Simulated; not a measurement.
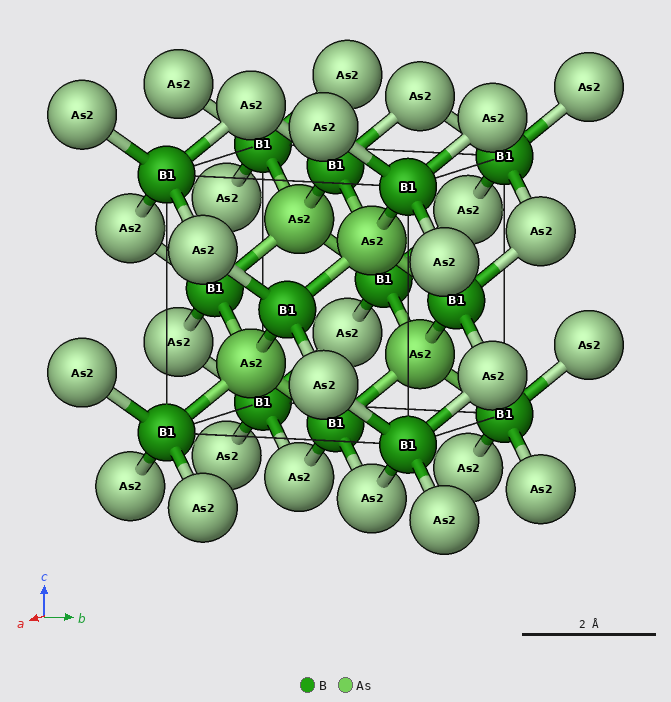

Fig. 1: The structure (ball-and-stick view of the cell 4 times as large as that of the calculation, set on its symmetry axes, seen slightly off an axis; neighbours outside the cell are drawn fainter; atoms are numbered from 1 in the order of the input). An atom can appear more than once, as a periodic image. Near neighbours in the periodic cell (some may lie outside the picture): B has 4 As at 1.70 Å; As has 4 B at 1.70 Å.

**Run report: BAs, single-point calculation**

System: BAs (F-43m, 2 atoms in the cell).
Method: DFT, r2SCAN, all-electron PAW with datasets made for the crystal, scalar-relativistic, no spin polarisation.

Its volume is 0.55 times that of the source entry. It belongs to a series of runs on one base structure; here: volume scaled by 0.55, crystal datasets. Figures and captions count atoms from 1; the log counts them from 0 in places.

**The input**
```yaml
crystal:
  lattice:
    - [0.0, 1.9596994489, 1.9596994489]
    - [1.9596994489, 0.0, 1.9596994489]
    - [1.9596994489, 1.9596994489, 0.0]
  atoms:
    - { symbol: B, position: [0.0, 0.0, 0.0] }
    - { symbol: As, position: [0.25, 0.25, 0.25] }
kpoints:
  mp_grid: { grid: [15, 15, 15] }
scf:
  occupations: { method: fermi_dirac, width: 0.05 }
hamiltonian:
  xc: r2scan
  pseudopotentials: { kind: all_electron, datasets: crystal }
output:
  forces: true
  stress: true
  eigenvalues: true
```

Command:
```bash
dft run input.yaml --threads 1 --pin off --max-ram 2048MiB --backend cpu --events-out ev --progress --plain --runs-dir out
```

**What the program printed**
```
hamiltonian.pseudopotentials.datasets: crystal makes datasets for this crystal and solves the spheres of its atoms anew in each pass: cutoff 540.0 eV, the density's 3780.0 eV; recipe bb8de0c59afd.33.16, for an error of 0.50 meV an atom under PBE, 1.0 meV for the cell; an energy difference from a run of another recipe may be off by several times the error for the cell, under r2SCAN by more, where some 0.1 meV an atom stays at smaller errors; B in spheres of 0.672 Å, 3 of its electrons in bands; As in spheres of 1.016 Å, 15 of its electrons in bands
Engine: dft, aarch64-unknown-linux-gnu
Pseudopotentials: kind: all_electron
Pseudopotential: B, paw, valence charge 3, recommended cutoff 540 eV (normal), crystal/all_electron/r2scan/scalar/gaussian/B, Koelling and Harmon's equation, gaussian nucleus
Pseudopotential: As, paw, valence charge 15, recommended cutoff 540 eV (normal), crystal/all_electron/r2scan/scalar/gaussian/As, Koelling and Harmon's equation, gaussian nucleus
Functional definition: r2SCAN
  parameter k0 = 0.174
  parameter k1 = 0.065
  parameter a1 = 4.9479
  exchange = r2scan_x(k0 = k0, k1 = k1, a1 = a1)
  correlation = r2scan_c
Crystal: 2 atoms, lattice volume = 15.052 Å³
Basis set: ecut = 540 eV, 411 PW (Γ), exchange–correlation on 90×90×90 points (27 copies of the dense FFT grid, shifted against one another)
Bands: 13, of which v1, the nominal top of the filled ones, is band 9 counted from 1 (8 counted from 0)
Symmetry: 24 space group operations
Space group: F-43m (ITA 216), of the structure as read, at distance tolerance 2.5e-5 Å
k-points: 120 of 3375 (time reversal used)
Non-local potential: B, projectors of the file, l = 0: 1, l = 1: 1
Non-local potential: As, projectors of the file, l = 0: 1, l = 1: 1, l = 2: 2
PAW form: soft (Blöchl's): semilocal exchange-correlation on the pseudo side does not see the compensation charge
PAW one-centre angular grid: B, 302 points (default); XC on its mesh's 1845 points in the sphere
PAW one-centre angular grid: As, 590 points (default); XC on its mesh's 1809 points in the sphere
Initial density: superposition of atomic densities (neutral atoms: chi_scale 0, normalization atom)
Initial wavefunctions: pseudopotential atomic-orbital guess
Functional: x = r2scan, c = r2scan; τ floored in thin density (d = 2e-4 eV/Å³)
iter 1 solved again at ethr=2.69e-2 eV; its pass at ethr=1.00e-1 eV (dr2=4.84e0 eV) is discarded
SCF iter   1: F=—  HF=-62206.721100 eV  |F-HF|=—  |Δ(HF+E_count)|=         —  Δρ=1.80e-1  dr2=4.97e0  dr2_τ=8.87e-1  ethr=2.69e-2  ⟨swp⟩=2.0  Hψ=8301  notcnv=0
preconditioner: auto → none  [insulator: Δε(μ)=1.908 eV  Ē_g=34.024 eV  σ=0.050 eV  W_gap=1.00  n_scr=8 (ndim 8)  ℏωp=40.6 eV  f_vac=0.000  D(μ)=0.00/eV (n_scr^D=0)  ε∞_Penn≈2.4]
iter 2 solved again at ethr=1.58e-3 eV; its pass at ethr=2.69e-2 eV (dr2=2.84e-1 eV) is discarded
SCF iter   2: F=—  HF=-62205.269067 eV  |F-HF|=—  |Δ(HF+E_count)|=    1.45e0  Δρ=4.89e-2  dr2=2.84e-1  dr2_τ=3.60e-2  ethr=1.58e-3  ⟨swp⟩=2.2  Hψ=6904  notcnv=0  defer=2
SCF iter   3: F=—  HF=-62205.243847 eV  |F-HF|=—  |Δ(HF+E_count)|=   2.52e-2  Δρ=1.05e-2  dr2=7.74e-3  dr2_τ=1.04e-3  ethr=1.58e-3  ⟨swp⟩=3.3  Hψ=3981  notcnv=0
SCF iter   4: F=—  HF=-62205.245892 eV  |F-HF|=—  |Δ(HF+E_count)|=   2.05e-3  Δρ=1.54e-3  dr2=1.41e-4  dr2_τ=8.21e-6  ethr=4.30e-5  ⟨swp⟩=2.8  Hψ=4071  notcnv=0  defer=2
SCF iter   5: F=—  HF=-62205.247635 eV  |F-HF|=—  |Δ(HF+E_count)|=   1.74e-3  Δρ=6.37e-4  dr2=1.50e-5  dr2_τ=7.37e-6  ethr=7.83e-7  ⟨swp⟩=3.0  Hψ=3286  notcnv=0
SCF iter   6: F=—  HF=-62205.247708 eV  |F-HF|=—  |Δ(HF+E_count)|=   7.25e-5  Δρ=2.64e-4  dr2=3.46e-6  dr2_τ=3.58e-7  ethr=8.34e-8  ⟨swp⟩=3.0  Hψ=4522  notcnv=0
SCF iter   7: F=—  HF=-62205.247718 eV  |F-HF|=—  |Δ(HF+E_count)|=   1.05e-5  Δρ=1.43e-5  dr2=8.86e-9  dr2_τ=1.04e-8  ethr=1.92e-8  ⟨swp⟩=3.0  Hψ=3583  notcnv=0
SCF iter   8: F=-62205.247718 eV  HF=-62205.247718 eV  |F-HF|=1.46e-11  |Δ(HF+E_count)|=   3.54e-8  Δρ=2.27e-6  dr2=6.62e-10  dr2_τ=6.11e-11  ethr=4.92e-11  ⟨swp⟩=3.0  Hψ=3733  notcnv=0
SCF 1 converged in 8 iterations: F = -62205.247717 eV  dr2 = 6.62e-10
  Residual-converged pass: ⟨swp⟩=2.0  Hψ=2205  notcnv=0  max |occ|·‖R‖ = 5.2e-6 eV (tolerance 5.3e-6 eV)  dr2=6.47e-10  dr2_τ=6.07e-11  dr2_onsite=4.01e-9  max |Δocc| = 9.9e-11
  greatest PAW one-centre occupation: 0.992 electrons in one spin orbital (limit 2), on the As atom at site 1 (counted from 0), in its partial waves of l = 2
```

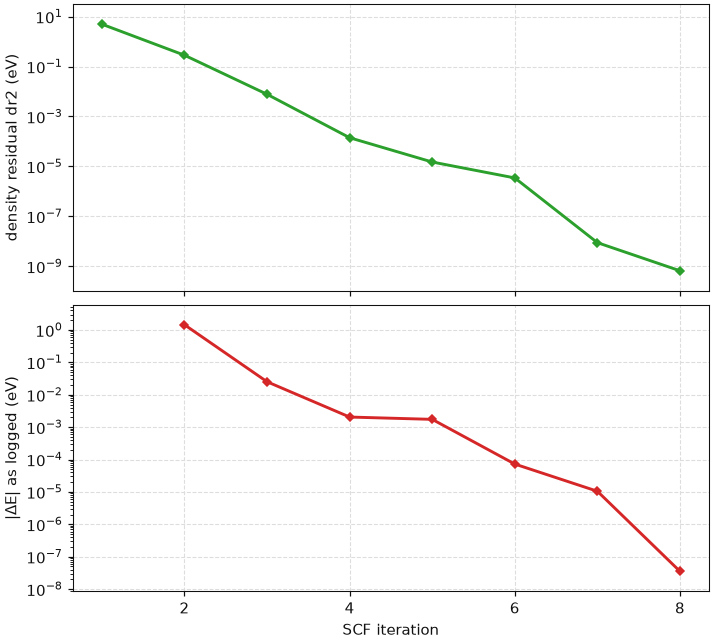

Fig. 2: Convergence of the self-consistent field: density residual dr2 and size of the energy change against the SCF iteration. The residual falls at every step.

```
SCF converged after 8 iterations
Free energy (F): -62205.247717 eV
Harris-Foulkes:  -62205.247717 eV  (|F-HF|=1.46e-11)
Internal energy: -62205.247714 eV  (E = F + TS)
E sigma→0 (E₀):  -62205.247716 eV
Entropy (-TS):   -0.000004 eV (-0.002 meV/atom)
Past the cutoff: the bands carry plane waves up to 2.50 times it, of which those up to 1.5 times it add -0.000399 eV an atom, each by itself; the spheres take 0.000207 eV an atom off the energy for waves past 2.50 times it
Past the cutoffs: a stress includes 0.0023 GPa for waves and charges beyond them, in addition to the slope of what the spheres take
In the spheres:  the bands' charges fall short by 4.0e-7 e at most (sound up to 1e-3)
Fermi energy:    24.799223 eV
--- Per-component energies (eV) ---
  E_band       = -23.115434
  E_kinetic    = 236.316218
  E_local      = -1584.923889  (includes V_loc(G=0)·N_el)
  E_nonlocal   = -251.333902
  E_hartree    = 729.558888
  E_xc         = -111.923711
  E_vxc        = -152.679214  (∫ρ·V_xc dr)
  E_paw        = -64242.058829  (= ΣΔE_a)
  E_vpaw       = -4861.887893  (= ΣTr[D̂ρ^β])
  E_vtau       = 9.767016  (kinetic-family band-sum trace: ∫τ·v_τ [+ j·A + Jᵃ·Aᵃ] dr)
  E_ewald      = -2103.390692
  E_smearing   = -0.000004  (= −TS)
  E_closure    = 5122.508204  (closes the sum)
  Σ components = -62205.247717   (vs F -62205.247717, Δ=0.00e0)
  The terms above E_closure are by the made datasets' own strengths, without shells solved beside the bands.
--- Forces (eV/Å), atoms counted from 1 ---
  atom   1  B      0.00000000    -0.00000000     0.00000000
  atom   2  As     0.00000000    -0.00000000    -0.00000000
  max |Σ_I F_I| component: 3.42e-16 eV/Å
--- Stress (GPa, compression-positive) ---
      268.354591       0.000000      -0.000000
        0.000000     268.354591       0.000000
       -0.000000       0.000000     268.354591
  P = ⅓ Tr σ = 268.3546 GPa (2683.546 kbar)
--- Band table (eV; the first three rows and the last of 120) ---
  k-point 0: bands = ["-13.8945", "-13.8945", "-13.8945", "-13.7250", "-13.7250", "1.2305", "24.4913", "24.4913", "24.4913", "29.2571", "29.2571"]
  k-point 1: bands = ["-13.8931", "-13.8911", "-13.8911", "-13.7251", "-13.7251", "1.3533", "23.4200", "24.2221", "24.2221", "29.6091", "29.6091"]
  k-point 2: bands = ["-13.8890", "-13.8821", "-13.8821", "-13.7250", "-13.7250", "1.7215", "21.1954", "23.6175", "23.6175", "30.3749", "30.3749"]
  k-point 119: bands = ["-13.8557", "-13.8223", "-13.7777", "-13.7368", "-13.7022", "10.1046", "12.6288", "13.7253", "15.1541", "29.9381", "33.2775"]
```

**Results in brief**

```json
{"quantity": "outcome", "value": "converged"}
{"quantity": "space group (tolerance 0.01 Å)", "value": "F-43m (216)"}
{"quantity": "electrons in bands (core shells apart)", "value": "18"}
{"quantity": "free energy", "value": "−62205.2477 eV"}
{"quantity": "Fermi energy", "value": "24.799 eV"}
{"quantity": "pressure", "value": "268.35 GPa"}
{"quantity": "largest force (length of the vector)", "value": "under 0.001 eV/Å"}
{"quantity": "hardware", "value": "1 thread of Arm Neoverse V1, 112 GiB of memory available, shared host"}
{"quantity": "wall time", "value": "34 s"}
{"quantity": "peak memory", "value": "0.66 GiB"}
```

The cell is under a pressure of 268 GPa at this level, so it is not at its equilibrium volume.
